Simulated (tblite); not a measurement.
**C4H4O (charge +1): geometry relaxation (part 1 of 2)**

The run: geometry relaxation of C4H4O, charge +1, multiplicity 2, SMILES [CH]=[C+]C(C)=O. Method and program: GFN2-xTB geometry optimisation, gas phase (tblite 0.8.0).

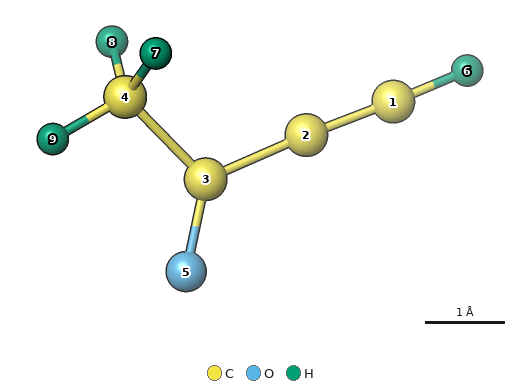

Figure 1. The input geometry (ball-and-stick view, seen at a tilt; atoms are numbered from 1 in the order of the input). Bond lengths as drawn: C–C 1.23 to 1.54 Å, C–H 1.05 to 1.10 Å and C–O 1.21 Å.

**Input file**
```
{"job": {"kind": "relax", "xc": "GFN2-xTB", "basis": "xTB"}, "charge": 1, "multiplicity": 2}
C      2.206000     0.629700    -0.126000
C      1.153600     0.027900     0.051400
C     -0.063000    -0.719300     0.310800
C     -1.344800     0.054500    -0.036300
O     -0.071400    -1.846700     0.741000
H      3.096900     1.167400    -0.297700
H     -1.380500     0.987900     0.541400
H     -1.342800     0.316400    -1.079000
H     -2.201400    -0.593200     0.223700
```

The first line tells a small driver script what to run in tblite; the rest is the geometry in Å.

Run as:
```bash
OMP_NUM_THREADS=1 python <driver script> task.json out
```

**Log**
```
step      E/eV     max force
  0    -381.75437    2.456
  1    -381.72172    4.374
  2    -381.82972    1.048
  3    -381.83546    1.295
  4    -381.85510    0.390
  5    -381.87017    0.404
  6    -381.87851    0.418
  7    -381.88539    0.338
  8    -381.89013    0.186
  9    -381.89307    0.167
 10    -381.89513    0.173
 11    -381.89730    0.184
 12    -381.89935    0.134
 13    -381.90109    0.157
 14    -381.90245    0.132
 15    -381.90375    0.134
 16    -381.90502    0.122
 17    -381.90609    0.087
 18    -381.90697    0.081
 19    -381.90799    0.109
 20    -381.90943    0.165
 21    -381.91112    0.172
 22    -381.91250    0.094
 23    -381.91324    0.069
 24    -381.91375    0.061
 25    -381.91435    0.089
 26    -381.91481    0.070
 27    -381.91503    0.037
 28    -381.91514    0.027
 29    -381.91520    0.020
 30    -381.91523    0.014
 31    -381.91525    0.011
 32    -381.91526    0.010
 33    -381.91527    0.008
 34    -381.88110    0.871
 35    -381.90584    0.445
 36    -381.91463    0.271
 37    -381.91556    0.186
 38    -381.91649    0.055
 39    -381.91654    0.075
 40    -381.91662    0.043
 41    -381.91667    0.022
 42    -381.91669    0.012
 43    -381.91670    0.011
 44    -381.91671    0.008
```

**Trajectory as extended XYZ (Å, eV, eV/Å), 45 frames, from step=0 to step=44**
```
9
Properties=species:S:1:pos:R:3:forces:R:3 step=0 energy=-381.75437
C     2.2060    0.6297   -0.1260   -2.2340  -0.9890   0.2540
C     1.1536    0.0279    0.0514    0.7440   1.0600  -0.2820
C    -0.0630   -0.7193    0.3108    0.7930  -1.8430   0.6260
C    -1.3448    0.0545   -0.0363    0.0790  -0.0970   0.7500
O    -0.0714   -1.8467    0.7410   -0.2710   1.8320  -0.6740
H     3.0969    1.1674   -0.2977    0.3380  -0.0240   0.0180
H    -1.3805    0.9879    0.5414    0.1080  -0.1500  -0.0140
H    -1.3428    0.3164   -1.0790    0.0780   0.0440  -0.5640
H    -2.2014   -0.5932    0.2237    0.3630   0.1680  -0.1140
9
Properties=species:S:1:pos:R:3:forces:R:3 step=1 energy=-381.72172
C     2.1741    0.6156   -0.1224    3.4660   2.2350  -0.7090
C     1.1642    0.0431    0.0473   -3.9670  -1.7580   0.5550
C    -0.0517   -0.7456    0.3197    0.5320   2.2770  -0.8920
C    -1.3437    0.0531   -0.0256    0.3070   0.1050  -0.0650
O    -0.0753   -1.8206    0.7314   -0.1070  -2.1340   0.8250
H     3.1017    1.1671   -0.2974   -0.6960  -0.5960   0.1960
H    -1.3789    0.9857    0.5412    0.1350  -0.0540   0.0980
H    -1.3417    0.3170   -1.0871    0.1120  -0.1170   0.0160
H    -2.1962   -0.5908    0.2221    0.2180   0.0420  -0.0230
9
Properties=species:S:1:pos:R:3:forces:R:3 step=2 energy=-381.82972
C     2.1896    0.6266   -0.1260   -1.0080  -0.2830   0.0480
C     1.1422    0.0350    0.0500    0.3290   0.7290  -0.2060
C    -0.0466   -0.7362    0.3158    0.3850   0.5320  -0.2130
C    -1.3416    0.0535   -0.0243    0.1930   0.0960  -0.1650
O    -0.0766   -1.8291    0.7348   -0.2450  -0.7040   0.2680
H     3.0983    1.1635   -0.2962   -0.1030  -0.2520   0.0860
H    -1.3779    0.9851    0.5418    0.1300  -0.0160   0.1220
H    -1.3408    0.3164   -1.0883    0.1100  -0.1270   0.0700
H    -2.1940   -0.5902    0.2217    0.2080   0.0240  -0.0100
9
Properties=species:S:1:pos:R:3:forces:R:3 step=3 energy=-381.83546
C     2.1806    0.6258   -0.1263    0.1790   0.3680  -0.1450
C     1.1413    0.0425    0.0480   -0.6260   0.0680  -0.0050
C    -0.0407   -0.7262    0.3118    0.1310  -1.2070   0.4500
C    -1.3386    0.0549   -0.0265    0.1800  -0.0220   0.0030
O    -0.0800   -1.8412    0.7394   -0.1180   1.1420  -0.4390
H     3.0960    1.1593   -0.2948   -0.2110  -0.2930   0.0990
H    -1.3759    0.9848    0.5436    0.1300  -0.0140   0.0980
H    -1.3392    0.3146   -1.0874    0.1100  -0.0810  -0.0390
H    -2.1909   -0.5898    0.2215    0.2240   0.0390  -0.0210
9
Properties=species:S:1:pos:R:3:forces:R:3 step=4 energy=-381.85510
C     2.1775    0.6285   -0.1277   -0.1210   0.1900  -0.0880
C     1.1346    0.0467    0.0470   -0.3030   0.1970  -0.0480
C    -0.0359   -0.7330    0.3142    0.0480  -0.3640   0.1320
C    -1.3356    0.0553   -0.0267    0.1440   0.0230  -0.0070
O    -0.0829   -1.8358    0.7373   -0.1170   0.2540  -0.1010
H     3.0933    1.1547   -0.2932   -0.1180  -0.2180   0.0740
H    -1.3738    0.9843    0.5452    0.1400  -0.0290   0.0850
H    -1.3374    0.3131   -1.0879    0.1200  -0.0780  -0.0330
H    -2.1872   -0.5891    0.2211    0.2070   0.0240  -0.0140
9
Properties=species:S:1:pos:R:3:forces:R:3 step=5 energy=-381.87017
C     2.1672    0.6346   -0.1311   -0.2330   0.0960  -0.0510
C     1.1209    0.0582    0.0442   -0.0810   0.1610  -0.0420
C    -0.0274   -0.7400    0.3163   -0.1670   0.2490  -0.0910
C    -1.3283    0.0569   -0.0273    0.0890   0.0480  -0.0150
O    -0.0897   -1.8336    0.7364   -0.0520  -0.3760   0.1370
H     3.0875    1.1439   -0.2896    0.0130  -0.0930   0.0310
H    -1.3678    0.9829    0.5492    0.1490  -0.0260   0.0580
H    -1.3323    0.3092   -1.0893    0.1310  -0.0520  -0.0280
H    -2.1775   -0.5876    0.2203    0.1520  -0.0060   0.0010
9
Properties=species:S:1:pos:R:3:forces:R:3 step=6 energy=-381.87851
C     2.1562    0.6413   -0.1346   -0.2020   0.0770  -0.0380
C     1.1083    0.0691    0.0415   -0.0060   0.0510  -0.0100
C    -0.0238   -0.7433    0.3173   -0.3120   0.2640  -0.0880
C    -1.3212    0.0588   -0.0279    0.0440   0.0430  -0.0140
O    -0.0957   -1.8357    0.7371    0.0370  -0.3750   0.1340
H     3.0834    1.1342   -0.2863    0.0780  -0.0100   0.0010
H    -1.3607    0.9815    0.5533    0.1440  -0.0090   0.0290
H    -1.3262    0.3055   -1.0908    0.1300  -0.0160  -0.0260
H    -2.1677   -0.5866    0.2197    0.0880  -0.0250   0.0110
9
Properties=species:S:1:pos:R:3:forces:R:3 step=7 energy=-381.88539
C     2.1433    0.6497   -0.1388   -0.1050   0.0860  -0.0330
C     1.0955    0.0793    0.0391   -0.0160  -0.0890   0.0340
C    -0.0267   -0.7460    0.3183   -0.3210   0.1050  -0.0220
C    -1.3137    0.0611   -0.0289   -0.0030   0.0240  -0.0080
O    -0.1001   -1.8401    0.7385    0.1290  -0.1760   0.0580
H     3.0807    1.1248   -0.2831    0.0650   0.0290  -0.0150
H    -1.3513    0.9802    0.5576    0.1240   0.0190  -0.0080
H    -1.3180    0.3018   -1.0927    0.1150   0.0300  -0.0210
H    -2.1570   -0.5862    0.2194    0.0120  -0.0280   0.0140
9
Properties=species:S:1:pos:R:3:forces:R:3 step=8 energy=-381.89013
C     2.1322    0.6575   -0.1425   -0.0440   0.0740  -0.0230
C     1.0861    0.0848    0.0381   -0.0270  -0.1580   0.0570
C    -0.0353   -0.7480    0.3194   -0.1780  -0.0430   0.0340
C    -1.3085    0.0631   -0.0297   -0.0370   0.0080  -0.0040
O    -0.1005   -1.8446    0.7397    0.1670   0.0010  -0.0070
H     3.0799    1.1186   -0.2812   -0.0110   0.0220  -0.0150
H    -1.3422    0.9797    0.5605    0.0920   0.0430  -0.0390
H    -1.3099    0.2998   -1.0945    0.0890   0.0650  -0.0110
H    -2.1492   -0.5864    0.2194   -0.0510  -0.0110   0.0080
9
Properties=species:S:1:pos:R:3:forces:R:3 step=9 energy=-381.89307
C     2.1246    0.6631   -0.1450   -0.0430   0.0370  -0.0080
C     1.0814    0.0847    0.0387   -0.0110  -0.1350   0.0520
C    -0.0446   -0.7494    0.3205    0.0010  -0.1200   0.0560
C    -1.3066    0.0645   -0.0303   -0.0410  -0.0040  -0.0010
O    -0.0971   -1.8478    0.7406    0.1460   0.0750  -0.0320
H     3.0794    1.1159   -0.2805   -0.0900  -0.0010  -0.0100
H    -1.3351    0.9804    0.5612    0.0600   0.0520  -0.0550
H    -1.3035    0.3001   -1.0956    0.0610   0.0780   0.0030
H    -2.1461   -0.5868    0.2196   -0.0830   0.0170  -0.0050
9
Properties=species:S:1:pos:R:3:forces:R:3 step=10 energy=-381.89513
C     2.1194    0.6665   -0.1462   -0.0560   0.0030   0.0040
C     1.0799    0.0816    0.0401    0.0050  -0.0740   0.0320
C    -0.0508   -0.7509    0.3217    0.1160  -0.1190   0.0470
C    -1.3068    0.0651   -0.0307   -0.0170  -0.0130   0.0040
O    -0.0917   -1.8498    0.7411    0.0960   0.0540  -0.0210
H     3.0778    1.1151   -0.2806   -0.1310  -0.0150  -0.0060
H    -1.3301    0.9819    0.5603    0.0350   0.0460  -0.0580
H    -1.2987    0.3021   -1.0961    0.0370   0.0720   0.0160
H    -2.1465   -0.5868    0.2197   -0.0850   0.0460  -0.0180
9
Properties=species:S:1:pos:R:3:forces:R:3 step=11 energy=-381.89730
C     2.1130    0.6698   -0.1474   -0.0590  -0.0260   0.0130
C     1.0787    0.0767    0.0423    0.0150   0.0030   0.0070
C    -0.0550   -0.7535    0.3233    0.1670  -0.0740   0.0190
C    -1.3073    0.0656   -0.0309    0.0290  -0.0220   0.0100
O    -0.0843   -1.8522    0.7417    0.0280  -0.0230   0.0110
H     3.0737    1.1142   -0.2809   -0.1380  -0.0110  -0.0070
H    -1.3242    0.9843    0.5580    0.0100   0.0250  -0.0540
H    -1.2932    0.3057   -1.0963    0.0150   0.0510   0.0310
H    -2.1488   -0.5859    0.2194   -0.0660   0.0770  -0.0310
9
Properties=species:S:1:pos:R:3:forces:R:3 step=12 energy=-381.89935
C     2.1050    0.6733   -0.1486   -0.0400  -0.0400   0.0170
C     1.0765    0.0723    0.0445    0.0110   0.0550  -0.0120
C    -0.0560   -0.7574    0.3253    0.1310  -0.0250  -0.0070
C    -1.3067    0.0657   -0.0310    0.0730  -0.0260   0.0150
O    -0.0766   -1.8556    0.7427   -0.0300  -0.1020   0.0420
H     3.0667    1.1126   -0.2812   -0.1010   0.0180  -0.0150
H    -1.3178    0.9871    0.5550   -0.0080  -0.0020  -0.0420
H    -1.2869    0.3100   -1.0959   -0.0020   0.0220   0.0430
H    -2.1517   -0.5833    0.2185   -0.0340   0.1000  -0.0410
9
Properties=species:S:1:pos:R:3:forces:R:3 step=13 energy=-381.90109
C     2.0967    0.6765   -0.1497   -0.0040  -0.0350   0.0160
C     1.0731    0.0699    0.0461   -0.0040   0.0600  -0.0170
C    -0.0545   -0.7623    0.3272    0.0400  -0.0070  -0.0140
C    -1.3041    0.0654   -0.0308    0.0910  -0.0230   0.0150
O    -0.0706   -1.8601    0.7442   -0.0620  -0.1340   0.0530
H     3.0584    1.1108   -0.2815   -0.0370   0.0620  -0.0280
H    -1.3115    0.9895    0.5518   -0.0140  -0.0230  -0.0250
H    -1.2808    0.3139   -1.0949   -0.0070  -0.0050   0.0420
H    -2.1542   -0.5789    0.2168   -0.0020   0.1060  -0.0420
9
Properties=species:S:1:pos:R:3:forces:R:3 step=14 energy=-381.90245
C     2.0899    0.6789   -0.1506    0.0280  -0.0230   0.0110
C     1.0693    0.0695    0.0471   -0.0200   0.0270  -0.0090
C    -0.0524   -0.7675    0.3289   -0.0470  -0.0220  -0.0020
C    -1.2999    0.0649   -0.0303    0.0790  -0.0130   0.0110
O    -0.0674   -1.8652    0.7460   -0.0650  -0.1080   0.0400
H     3.0509    1.1101   -0.2821    0.0170   0.0990  -0.0390
H    -1.3065    0.9908    0.5490   -0.0080  -0.0290  -0.0040
H    -1.2758    0.3167   -1.0934   -0.0010  -0.0220   0.0270
H    -2.1555   -0.5735    0.2147    0.0170   0.0910  -0.0350
9
Properties=species:S:1:pos:R:3:forces:R:3 step=15 energy=-381.90375
C     2.0844    0.6806   -0.1511    0.0450  -0.0140   0.0080
C     1.0653    0.0696    0.0477   -0.0250  -0.0200   0.0040
C    -0.0510   -0.7733    0.3307   -0.0990  -0.0460   0.0170
C    -1.2946    0.0641   -0.0297    0.0450   0.0020   0.0020
O    -0.0660   -1.8713    0.7482   -0.0530  -0.0480   0.0140
H     3.0445    1.1115   -0.2834    0.0430   0.1190  -0.0440
H    -1.3021    0.9914    0.5465    0.0070  -0.0230   0.0210
H    -1.2714    0.3187   -1.0916    0.0130  -0.0320   0.0010
H    -2.1564   -0.5667    0.2120    0.0250   0.0610  -0.0210
9
Properties=species:S:1:pos:R:3:forces:R:3 step=16 energy=-381.90502
C     2.0804    0.6812   -0.1511    0.0400  -0.0130   0.0060
C     1.0619    0.0691    0.0484   -0.0130  -0.0580   0.0150
C    -0.0513   -0.7798    0.3327   -0.0980  -0.0530   0.0300
C    -1.2888    0.0632   -0.0291    0.0020   0.0210  -0.0090
O    -0.0656   -1.8781    0.7505   -0.0410   0.0170  -0.0140
H     3.0390    1.1159   -0.2858    0.0290   0.1120  -0.0400
H    -1.2983    0.9916    0.5443    0.0270  -0.0080   0.0450
H    -1.2673    0.3202   -1.0897    0.0320  -0.0360  -0.0300
H    -2.1574   -0.5586    0.2089    0.0220   0.0200  -0.0040
9
Properties=species:S:1:pos:R:3:forces:R:3 step=17 energy=-381.90609
C     2.0787    0.6805   -0.1506    0.0160  -0.0200   0.0070
C     1.0603    0.0671    0.0494    0.0110  -0.0700   0.0200
C    -0.0532   -0.7855    0.3346   -0.0470  -0.0310   0.0270
C    -1.2843    0.0627   -0.0286   -0.0300   0.0350  -0.0170
O    -0.0661   -1.8839    0.7524   -0.0380   0.0510  -0.0280
H     3.0351    1.1226   -0.2889   -0.0180   0.0800  -0.0280
H    -1.2954    0.9916    0.5431    0.0450   0.0050   0.0590
H    -1.2639    0.3209   -1.0885    0.0480  -0.0350  -0.0500
H    -2.1585   -0.5515    0.2063    0.0140  -0.0150   0.0100
9
Properties=species:S:1:pos:R:3:forces:R:3 step=18 energy=-381.90697
C     2.0782    0.6791   -0.1498   -0.0110  -0.0250   0.0060
C     1.0602    0.0639    0.0506    0.0340  -0.0580   0.0180
C    -0.0558   -0.7897    0.3363    0.0180   0.0090   0.0110
C    -1.2818    0.0630   -0.0285   -0.0410   0.0380  -0.0180
O    -0.0672   -1.8880    0.7536   -0.0470   0.0510  -0.0270
H     3.0319    1.1300   -0.2920   -0.0680   0.0410  -0.0140
H    -1.2926    0.9917    0.5431    0.0540   0.0110   0.0590
H    -1.2607    0.3209   -1.0884    0.0540  -0.0310  -0.0520
H    -2.1596   -0.5462    0.2044    0.0070  -0.0350   0.0170
9
Properties=species:S:1:pos:R:3:forces:R:3 step=19 energy=-381.90799
C     2.0773    0.6772   -0.1489   -0.0360  -0.0260   0.0040
C     1.0607    0.0590    0.0523    0.0530  -0.0350   0.0140
C    -0.0585   -0.7937    0.3383    0.0800   0.0550  -0.0140
C    -1.2797    0.0640   -0.0289   -0.0340   0.0310  -0.0140
O    -0.0693   -1.8920    0.7545   -0.0620   0.0290  -0.0150
H     3.0269    1.1389   -0.2958   -0.1090   0.0010   0.0000
H    -1.2883    0.9921    0.5443    0.0540   0.0110   0.0450
H    -1.2558    0.3202   -1.0893    0.0520  -0.0240  -0.0380
H    -2.1606   -0.5411    0.2027    0.0030  -0.0420   0.0180
9
Properties=species:S:1:pos:R:3:forces:R:3 step=20 energy=-381.90943
C     2.0744    0.6751   -0.1479   -0.0550  -0.0150  -0.0010
C     1.0609    0.0516    0.0551    0.0660  -0.0060   0.0090
C    -0.0613   -0.7991    0.3411    0.1260   0.0970  -0.0430
C    -1.2768    0.0662   -0.0296   -0.0140   0.0110  -0.0030
O    -0.0734   -1.8973    0.7555   -0.0820  -0.0040   0.0020
H     3.0170    1.1510   -0.3010   -0.1310  -0.0360   0.0130
H    -1.2800    0.9928    0.5470    0.0460   0.0040   0.0130
H    -1.2469    0.3188   -1.0915    0.0410  -0.0100  -0.0060
H    -2.1614   -0.5344    0.2006    0.0030  -0.0400   0.0140
9
Properties=species:S:1:pos:R:3:forces:R:3 step=21 energy=-381.91112
C     2.0685    0.6734   -0.1474   -0.0580   0.0060  -0.0100
C     1.0603    0.0427    0.0588    0.0680   0.0110   0.0070
C    -0.0625   -0.8053    0.3442    0.1230   0.1040  -0.0590
C    -1.2726    0.0694   -0.0307    0.0120  -0.0160   0.0110
O    -0.0802   -1.9036    0.7567   -0.0950  -0.0270   0.0160
H     3.0018    1.1644   -0.3069   -0.1080  -0.0500   0.0200
H    -1.2676    0.9938    0.5509    0.0290  -0.0080  -0.0300
H    -1.2339    0.3167   -1.0945    0.0210   0.0090   0.0380
H    -2.1612   -0.5266    0.1980    0.0090  -0.0280   0.0070
9
Properties=species:S:1:pos:R:3:forces:R:3 step=22 energy=-381.91250
C     2.0616    0.6732   -0.1476   -0.0460   0.0290  -0.0170
C     1.0592    0.0355    0.0621    0.0570   0.0040   0.0100
C    -0.0614   -0.8103    0.3465    0.0600   0.0560  -0.0460
C    -1.2680    0.0719   -0.0314    0.0270  -0.0350   0.0190
O    -0.0880   -1.9088    0.7577   -0.0880  -0.0200   0.0160
H     2.9863    1.1741   -0.3114   -0.0390  -0.0270   0.0130
H    -1.2554    0.9944    0.5538    0.0110  -0.0150  -0.0610
H    -1.2216    0.3149   -1.0964    0.0010   0.0250   0.0640
H    -2.1600   -0.5202    0.1958    0.0170  -0.0170   0.0020
9
Properties=species:S:1:pos:R:3:forces:R:3 step=23 energy=-381.91324
C     2.0566    0.6743   -0.1482   -0.0270   0.0430  -0.0210
C     1.0585    0.0318    0.0641    0.0400  -0.0180   0.0140
C    -0.0594   -0.8130    0.3472   -0.0060  -0.0040  -0.0170
C    -1.2646    0.0726   -0.0314    0.0220  -0.0360   0.0190
O    -0.0939   -1.9116    0.7584   -0.0690   0.0010   0.0060
H     2.9768    1.1785   -0.3135    0.0240   0.0060   0.0020
H    -1.2482    0.9946    0.5543    0.0030  -0.0090  -0.0610
H    -1.2145    0.3144   -1.0962   -0.0070   0.0310   0.0560
H    -2.1587   -0.5168    0.1946    0.0210  -0.0140   0.0020
```

Run time: the GFN2-xTB geometry optimisation behind this (9 atoms in its input) took 0.1 s (wall time) on one thread of Arm Neoverse V2. The host was shared with other jobs.
